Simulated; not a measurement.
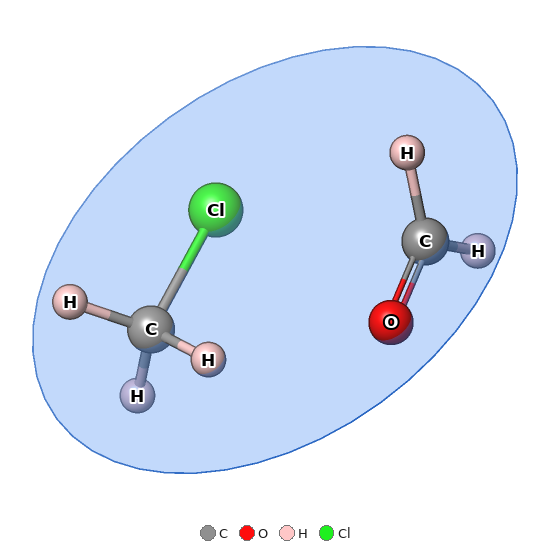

All proper rotation axes (lines) and mirror planes (discs) of the structure are drawn in. Distant atoms are faded towards the background colour. Computed geometry: PBE0-D4/def2-TZVP optimisation.

Question: Name the symmetry elements and the point group.

Answer: It has 1 mirror plane. Point group Cs. The group has 2 operations. The geometry is achiral, and symmetry allows a dipole moment.

The PBE0-D4/def2-TZVP relaxation behind this (9 atoms in its input) took 18 s on 4 threads (processor not recorded). The program was a development build.
